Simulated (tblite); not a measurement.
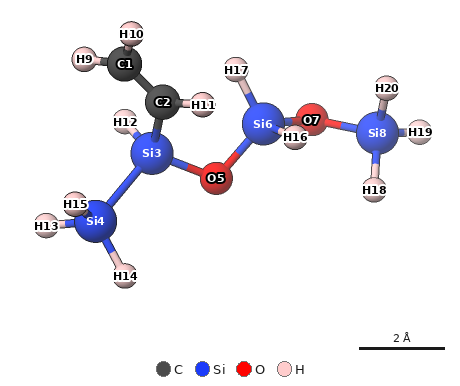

This is the input geometry for a relaxation of C2H12O2Si4. A ball-and-stick model, seen at a tilt.

All numbers below come from tblite 0.8.0, GFN2-xTB geometry optimisation, gas phase.

```xyz
20

C    -2.2588    1.8957    0.1751
C    -1.3444    0.9679    0.3155
Si   -1.2092   -0.4635   -0.8397
Si   -2.7823   -1.9231   -0.2406
O     0.3556   -1.1062   -0.7145
Si    1.3932    0.2132   -0.3776
O     2.8846    0.1036   -1.2537
Si    4.1232   -0.0654   -0.0600
H    -2.9993    1.8994   -0.6157
H    -2.3329    2.7399    0.8831
H    -0.6268    1.0214    1.1517
H    -1.4457    0.0716   -2.2006
H    -3.6233   -2.1904   -1.4000
H    -2.2089   -3.1624    0.2927
H    -3.6388   -1.2990    0.7972
H     1.6992    0.1326    1.0910
H     0.7551    1.5085   -0.5755
H     3.7995   -1.2739    0.7286
H     5.3958   -0.2151   -0.7488
H     4.0588    1.1557    0.7692
```

### Predict the outcome.

The largest move after the best rigid fit is that of H19, 3.63 Å. Largest moves by element: H 3.63 Å, O 2.48 Å, Si 1.84 Å, C 1.37 Å. Among the contacts that change: Si3–Si6 2.728 → 3.149 Å, Si6–Si8 2.762 → 3.166 Å, O7–Si8 1.728 → 1.616 Å, O5–Si6 1.712 → 1.611 Å. Among the angles between lasting bonds that change: Si6–O7–Si8 105.9° → 156.7°, Si3–O5–Si6 106.4° → 151.9°, H16–Si6–H17 105.6° → 118.1°. Among other motions, groups turn about O7–Si8 by about 165°, Si3–O5 by about 145°, Si6–O7 by about 135°. The energy falls by 43.1 kcal/mol in 233 geometry steps. Cost: 2.4 s on 1 thread of Arm Neoverse V2, on a shared host.

The structure at the end:

```xyz
20

C    -3.4511    1.4754   -0.3588
C    -2.1850    1.7304   -0.0688
Si   -0.7510    0.5818   -0.5074
Si   -1.2347   -1.6529   -0.2097
O     0.4364    1.0428    0.5181
Si    1.9422    0.9506    1.0818
O     2.7507   -0.2365    0.3394
Si    3.0328   -1.3622   -0.7856
H    -3.7381    0.5705   -0.8717
H    -4.2588    2.1457   -0.1055
H    -1.9529    2.6516    0.4542
H    -0.2739    0.9487   -1.8564
H    -2.0368   -2.1617   -1.3326
H    -0.0646   -2.5355   -0.1216
H    -2.0391   -1.9272    0.9915
H     1.8481    0.5748    2.4835
H     2.6108    2.2002    0.7514
H     2.8459   -2.6540   -0.1267
H     2.0960   -1.1892   -1.8983
H     4.4176   -1.1428   -1.1993
```

The end point in the same view:

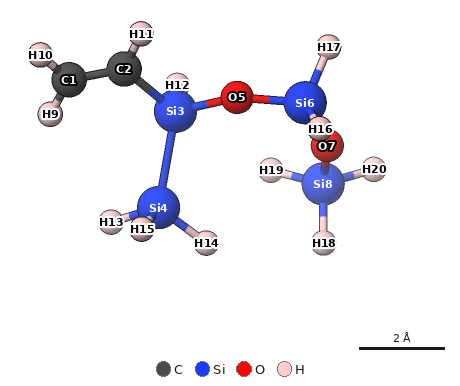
